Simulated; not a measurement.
# How settings change the result for liquid (Cs,Li)F at 900 K (112 atoms), part 3 of 3

Aim: see how far forces, energy, pressure and gap of liquid (Cs,Li)F at 900 K (112 atoms) move when the settings change, and what each change costs. A setting counts as converged where the r.m.s. difference of forces stays under 1 % of the r.m.s. force.

Kohn-Sham DFT, PBE, PAW (set soft_2), plane waves.

The cell: 22 Cs, 34 Li and 56 F. The starting topology of bonds comes from the classical model. The ion parameters were fitted for water, not for melts. The Brillouin zone is sampled at Γ only, in a cell whose shortest periodic width is 13 Å. No spin–orbit coupling is included.

So far. Step 7 (Cutoff 300 eV): Forces differ from the reference by 13 meV/Å r.m.s., 3.4 % of their size, over a tolerance of 1 %; the energy by +328 meV/atom. The setting is coarser than the default on purpose. Step 8 (Charge -1 (smearing 0.025 eV, spin polarised)): Forces differ from the reference by 24 meV/Å r.m.s., 6.0 % of their size. It took 1.6 times the reference's time (shared host, so rough).

**9. Cost against change**

Differences are against the plane-wave reference (Kohn-Sham DFT, PBE, PAW (set soft_2), plane waves), whose r.m.s. force component is 0.399 eV/Å. Energies are set beside the reference only for runs with its functional, potentials and electron count. The program adds a Pulay correction for the finite basis to its stress, so pressure follows the cutoff otherwise than in a code without one. Times are for 8 threads of Intel Xeon Platinum 8488C (Sapphire Rapids), shared host. The reference's time includes grids, which some other runs skip.

```csv
run,"Δ force, r.m.s. (meV/Å)",share of r.m.s. force (%),Δ energy (meV/atom),Δ pressure (GPa),Δ gap (eV),cycles,time,host memory (GiB)
reference,-,-,-,-,-,9,14 s,3.2
functional BLYP,35.8,8.97,-,0.757,0.0798,9,12 s,3.2
dispersion D3(BJ)+ATM,6.58,1.65,-,-0.820,0,9,13 s,3.2
functional r2SCAN (500 eV),29.8,7.48,-,-1.12,0.634,10,30 s,6.2
support functions low,0.596,0.149,-4.07,0.0052,-7.0e-4,16,2.2 min,7.4
cutoff 300 eV,13.4,3.36,328,-0.0171,-0.0011,10,9.3 s,2.1
"charge -1 (smearing 0.025 eV, spin polarised)",24.0,6.01,-,-,-,17,22 s,5.1
```

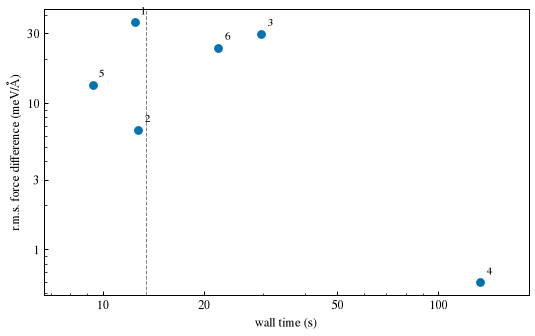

Force difference from the reference against wall time; the dashed line marks the reference's time. Points: 1 functional BLYP; 2 dispersion D3(BJ)+ATM; 3 functional r2SCAN (500 eV); 4 support functions low; 5 cutoff 300 eV; 6 charge -1 (smearing 0.025 eV, spin polarised).

**10. The reference in detail**

The comparisons rest on this run, so its electronic structure is set out here.

Length of the force by element:

```csv
element,coordination,atoms,mean length of the force (eV/Å),spread,least,most
Cs,all,22,0.704,0.355,0.185,1.46
F,all,56,0.688,0.249,0.223,1.61
Li,all,34,0.495,0.209,0.128,1.11
```

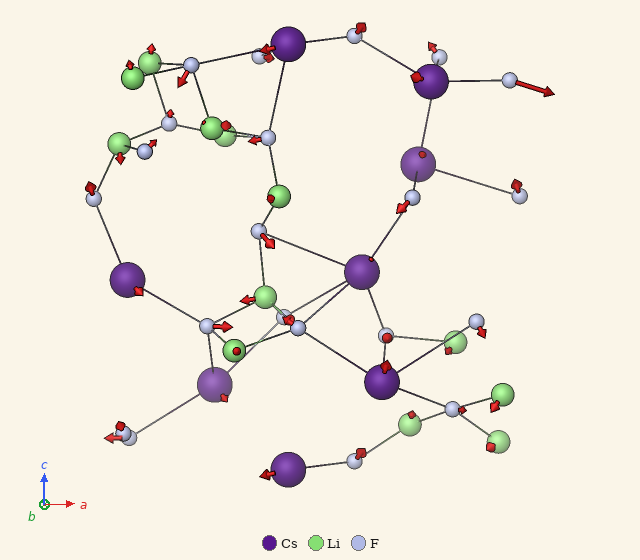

Forces as arrows; the longest in the cell is 1.61 eV/Å. Drawn is a slice 4 Å thick, seen along the normal of the ac plane. Bonds to atoms that aren't drawn are left out.

Löwdin charges by element (they lack the spilled electrons, 0.041 e an atom on average):

```csv
element,coordination,atoms,mean charge (e),spread,least,most
Cs,all,22,0.940,0.0124,0.921,0.974
F,all,56,-0.761,0.0122,-0.794,-0.732
Li,all,34,0.780,0.012,0.756,0.802
```

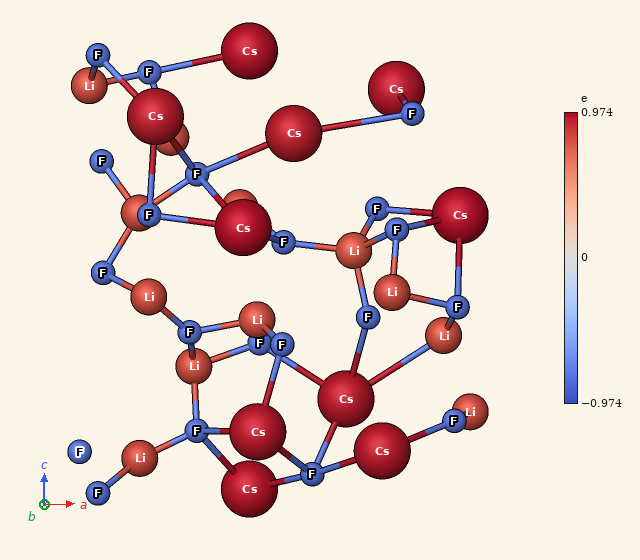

Atoms coloured by Löwdin charge. Drawn is a stretch of 12 Å of the 13 Å that the cell measures along a and a slice 5 Å thick, seen along the normal of the ac plane. Bonds to atoms that aren't drawn are left out.

Density of states as counts of states in windows of 1 eV (from the Fermi level), total and the larger projections:

```csv
from (eV),to (eV),total,F p,Cs p
-14,-8,0.0,0.0,0.0
-8,-7,3.9,0.1,3.7
-7,-6,35.3,1.5,33.2
-6,-5,86.6,4.2,81.3
-5,-4,6.2,0.3,5.8
-4,-3,0.0,0.0,0.0
-3,-2,25.6,24.0,0.3
-2,-1,165.1,156.6,2.7
-1,0,143.1,137.0,3.2
0,1,2.3,2.2,0.0
1,4,0.0,0.0,0.0
4,5,2.0,0.0,0.0
```

With fixed occupations the program's Fermi level is the highest filled level; weight inside the gap is the broadening of levels at its edges.

Between -26 and -14 eV lie 156 more states.

The stored curve holds about 624 of the 692 electrons; the rest, give or take the few that broadening carries across the Fermi level, lie in deeper levels below its range.

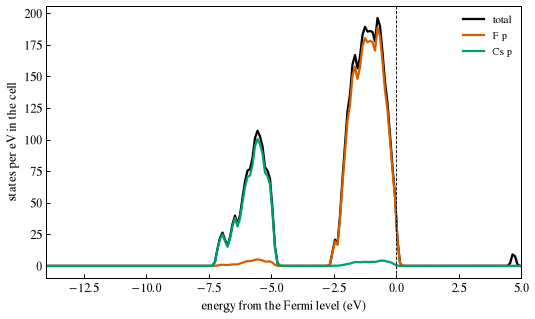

Total and projected density of states, with the broadening of the input.

The levels nearest the highest filled one (over half full), pooled over k-points and spins:

```csv
level less the highest filled one (eV),occupation
-0.151,2
-0.108,2
-0.0944,2
-0.0656,2
-0.033,2
0,2
4.69,0
5.41,0
5.57,0
5.68,0
5.84,0
5.91,0
```

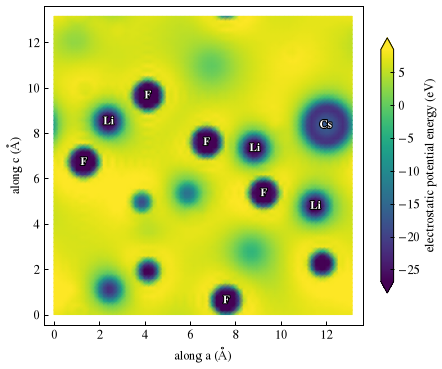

Electrostatic potential energy in the ac plane at fractional y = 0.516, with atoms of Cs and Li and F within 0.2 Å of it. With pseudopotentials it is smooth inside the atoms' cores, unlike the true potential.

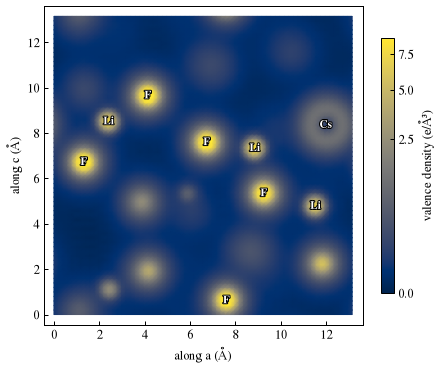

Valence density in the ac plane at fractional y = 0.516, with atoms of Cs and Li and F within 0.2 Å of it. It is the smooth field of the valence electrons, not physical close to the nuclei. The colour scale is stretched toward low values.

Mean Löwdin charges: Cs +0.94, F -0.76, Li +0.78 e (they miss 0.67 % of the electrons, so they add up to more than the cell's charge).

**11. Structure statistics**

These statistics describe the geometry on which the runs were made.

Density 3.08 g/cm³, 20.31 Å³ an atom.

Pair distribution functions g(r), in bins of 0.2 Å:

```csv
r (Å),total,F-F,F-Li,F-Cs,Li-Li,Li-Cs,Cs-Cs
1.80,0.13,0.00,0.41,0.00,0.00,0.00,0.00
2.00,2.31,0.00,7.61,0.00,0.00,0.00,0.00
2.20,1.44,0.00,4.76,0.00,0.00,0.00,0.00
2.40,0.51,0.00,1.58,0.00,0.28,0.00,0.00
2.60,0.65,0.16,0.77,1.06,1.86,0.00,0.00
2.80,1.04,0.58,0.30,3.31,1.57,0.00,0.00
3.00,1.35,1.98,0.16,2.47,2.61,0.66,0.00
3.20,1.17,2.19,0.14,1.95,1.52,0.45,0.00
3.40,1.05,1.89,0.25,1.28,1.07,1.16,0.34
3.60,1.14,1.73,0.26,0.73,1.22,2.25,2.59
3.80,0.90,0.99,0.49,0.41,1.42,2.10,1.05
4.00,0.96,0.86,0.91,0.51,1.37,1.75,0.69
4.20,1.12,0.85,1.12,0.62,1.07,1.99,2.77
4.40,0.98,0.84,1.32,0.69,0.73,0.93,1.35
4.60,0.80,0.39,1.23,0.70,0.37,0.96,1.25
4.80,0.94,0.95,1.34,0.51,0.54,0.95,0.98
5.00,0.89,0.74,1.21,1.03,0.50,0.48,0.88
5.20,0.99,0.68,1.07,1.42,0.81,0.85,0.97
5.40,0.93,0.89,0.88,1.26,0.43,1.00,0.90
5.60,1.07,1.04,0.94,1.60,0.75,0.82,1.20
5.80,0.97,1.08,0.86,1.32,0.75,0.83,0.33
6.00,1.20,1.35,1.12,1.30,1.34,0.77,1.25
6.20,1.04,1.40,0.76,1.01,1.30,0.95,0.68
6.40,0.99,1.00,1.01,0.77,1.07,1.21,0.91
```

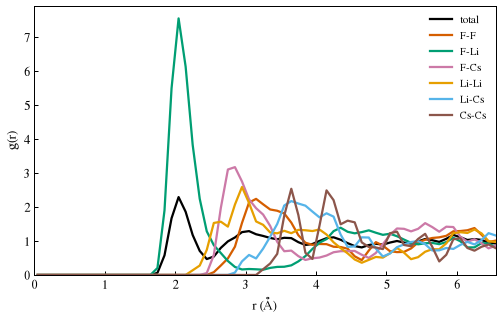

Pair distribution functions, lightly smoothed.

Bonds by pair of elements; cutoffs follow the first minimum of g(r), held within bounds set by covalent radii, and pairs that aren't listed don't count as bonded:

```csv
pair A-B,cutoff (Å),bonds,mean length (Å),spread (Å),shortest (Å),B about A,A about B
F-Li,2.46,132,2.12,0.137,1.84,2.36,3.88
F-Cs,3.58,126,3.03,0.255,2.58,2.25,5.73
```

The cutoffs for F-Li and F-Cs fall short of the minimum of g(r), so counts run low and odd coordinations can be artefacts.

How many atoms have how many bonded neighbours:

```csv
element,mean,3,4,5,6,7,8
Cs,5.73,0,1,10,6,4,1
F,4.61,6,17,26,7,0,0
Li,3.88,12,14,8,0,0,0
```

For some of the pairs, g(r) has its first main peak near 3.2 Å (F-F), 2.1 Å (F-Li) and 2.8 Å (F-Cs).

The surroundings of F60, picked at random, nearest first, numbered as they follow in the input and with coordinates relative to it.

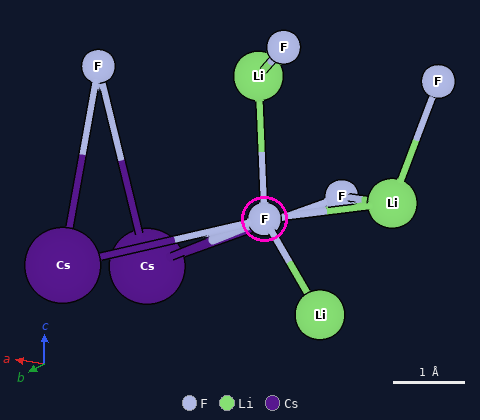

The atoms of the table, within 3.3 Å (arrows a, b, c point along x, y, z); some may hide others; the central atom is ringed.

```csv
atom,x,y,z,distance (Å),bonds,Löwdin charge (e),Fx,Fy,Fz (eV/Å)
F60,0.00,0.00,0.00,0.00,5,-0.75,-0.72,0.31,0.10
Li51,0.29,-0.30,2.00,2.04,4,0.77,0.06,-0.10,-0.37
Li53,-1.45,1.19,-0.91,2.09,3,0.78,-0.46,-0.59,-0.09
Li27,-1.20,-1.73,-0.02,2.10,4,0.78,0.09,0.36,-0.23
Cs13,2.30,-1.06,-1.29,2.84,5,0.93,-0.72,-0.70,-0.25
F109,0.20,-3.05,-0.45,3.09,6,-0.76,-0.28,0.19,0.39
F96,-1.86,-1.75,1.87,3.16,6,-0.73,-0.41,0.26,-0.51
F61,-0.72,1.08,2.91,3.19,4,-0.77,0.00,-0.93,-0.26
F84,2.48,0.40,2.00,3.21,5,-0.75,0.49,-0.36,-0.28
Cs17,1.95,2.58,-0.33,3.25,6,0.93,-0.46,-0.12,-0.32
```

The column of bonds counts only the pairs F-Li within 2.46 Å, F-Cs within 3.58 Å; other neighbours, such as metal atoms beside each other in a compound, aren't counted, and periodic images can show an atom twice.

**12. What came out**

```
free energy per atom                             : -1581.4564 eV/atom
pressure                                         : -1.974 GPa
r.m.s. force component                           : 0.3988 eV/Å
gap (highest filled to lowest empty level) : 4.692 eV
wall time of the 7 DFT runs                      : 3.9 min
```

What this shows: No finished run tests a higher cutoff or a denser k-mesh on its own, so convergence there is open. Of the numerical variants, support functions low (0.15 %) stays within 1 % of the reference; cutoff 300 eV (3.4 %) lies over 1 %. Among the changes of functional, dispersion, potentials or spin set against this reference, functional BLYP moves the forces most, by 36 meV/Å r.m.s. (9.0 %). At 112 atoms the run with support functions low takes roughly 9.8 times the time of plane waves (whose run also made extra analyses, so the like-for-like ratio is larger), in 16 SCF cycles against 9. Differences between support functions and plane waves include what basis error the plane-wave run still has.

Between filled and empty levels lie 4.69 eV (at Γ alone); a semilocal functional tends to put such gaps too low. In a disordered cell it changes from sample to sample and from frame to frame.

Caveats: In the spin-polarised runs the search for a state of lower energy was switched off. The force components of 0.40 eV/Å r.m.s. reflect the temperature of the frame as well as the gap between the generating potential and DFT. The pressure of -2.0 GPa is that of one thermal frame, in which the classical model's bond lengths enter as well as the volume, without the kinetic term. Charged cells carry a uniform neutralising background, with no correction for images.

[Logs are printed without paths, hosts, clocks, repeated set-up lines and the standing remarks that a program may print on its own settings, such as how far it seeks lower states.]

[Hosts, paths, dates, database ids (printed as entryN), source tags and the programs' standing remarks are cut or masked in the printed files.]
